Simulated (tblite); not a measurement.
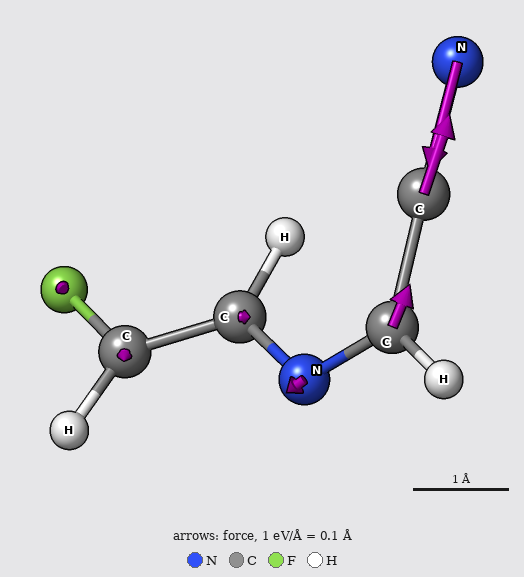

Starting geometry of C$_{4}$H$_{3}$FN$_{2}$ (charge −1, multiplicity 2) with the computed forces as purple arrows. Style: ball-and-stick. Shown from a free direction.

Level of theory: GFN2-xTB geometry optimisation, gas phase (tblite). 

> Is this structure relaxed? If not, where do the atoms go?

It isn't relaxed: the largest force vector, on an N atom, is 12.09 eV/Å. The final displacements have little in common with the starting forces (cosine between the two patterns 0.29). The energy falls by 265.8 kJ/mol in 63 geometry steps. The atom that moves furthest after the best rigid fit is an H atom (0.52 Å). Largest moves by element: H 0.52 Å, N 0.46 Å, C 0.21 Å, F 0.13 Å. Some distances before and after: C–N 1.449 → 1.170 Å, C–C 1.455 → 1.372 Å, C–N 1.290 → 1.343 Å, C–F 1.341 → 1.384 Å. Among the angles between lasting bonds that change: C–C–N 119.6° → 129.0°, N–C–H 122.3° → 114.7°, C–N–C 123.3° → 119.9°. Groups turn about C–N by about 25°. The run took 0.25 s on 1 thread of Arm Neoverse V1 (shared host).
